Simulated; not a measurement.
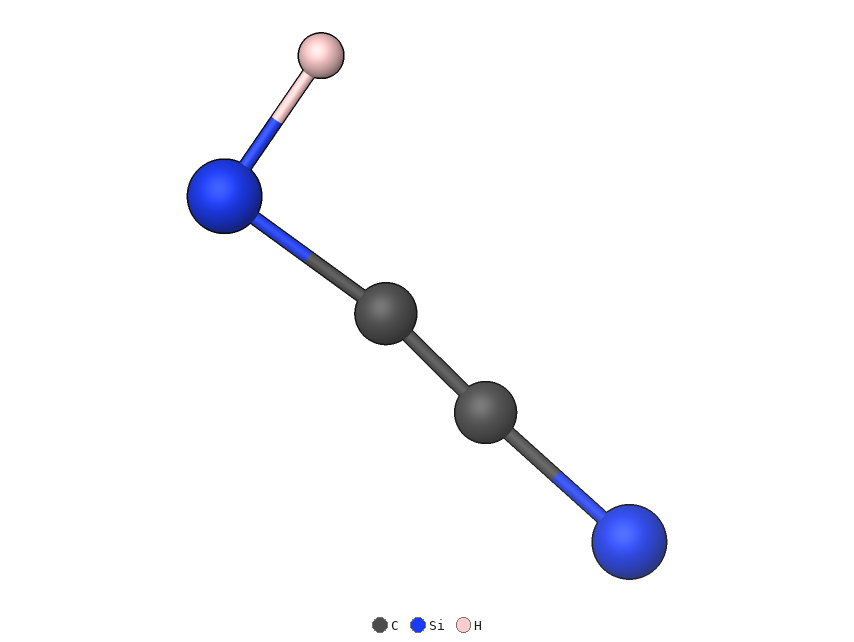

A ball-and-stick model of a molecule. Every bond is drawn as one stick, whatever its order.

The species is neutral and a spin doublet.

Count the atoms of each element.

Answer. C2HSi2, 5 atoms: 2 carbon, 1 hydrogen and 2 silicon.

How many bonds of each kind are drawn?

Answer. 2 C–Si, 1 C–C, 1 Si–H. Sticks follow a distance rule.

The parts below concern this one geometry. Atoms keep their numbers from picture to picture. The computed structure is the end point of a PBE0-D4/def2-TZVP optimisation. No frequency run is at hand to confirm it as a minimum.

### Charges

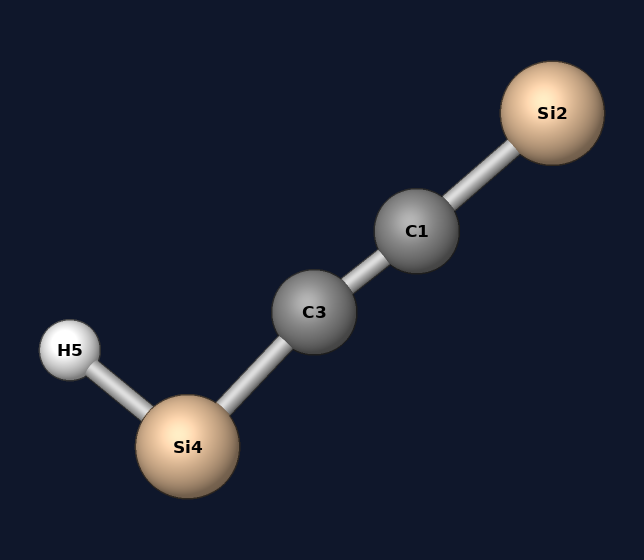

The questions are on Mulliken charges. No frequency run is at hand to confirm it as a minimum. Level of theory: UKS PBE0-D4/def2-TZVP.

Give the Mulliken charges atom by atom.

```csv
atom,value (e)
C1,−0.14
Si2,0.19
C3,−0.11
Si4,0.06
H5,0.00
```

### Electronic properties

No frequency run is at hand to confirm it as a minimum. Level of theory: UKS PBE0-D4/def2-TZVPP.

Estimate the HOMO energy (Kohn–Sham orbital).

Answer. −5.87 eV.

What is the ⟨S²⟩ of the determinant?

Answer. 0.767.

### Dipole moment

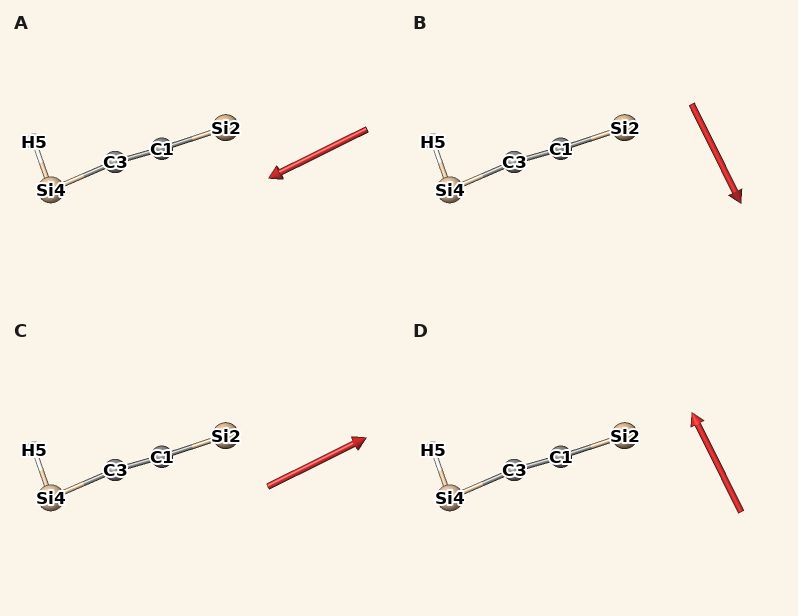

The same molecule four times, each with an arrow. No frequency run is at hand to confirm it as a minimum. Method: UKS PBE0-D4/def2-TZVP.

Which arrow points along the dipole moment, from the negative to the positive end?

Answer. C. The dipole moment is 1.28 D; it points from the side of Si4, H5 to the side of Si2 (the outermost atoms at the two ends).

Mulliken values depend strongly on the basis set and can even reverse the polarity of a bond.

Wall time of the runs with 5 atoms in the input: PBE0-D4/def2-TZVPP, 8 s; PBE0-D4/def2-TZVP, 41 s. They ran on 2 threads of Arm Neoverse V1. Launch command: `dft run in.yaml --threads 2 --pin off --events-out ev --progress --plain --max-ram 4352MiB`. The times give a sense of scale, and aren't a controlled comparison. The hosts were shared with other jobs. The program was a development build.
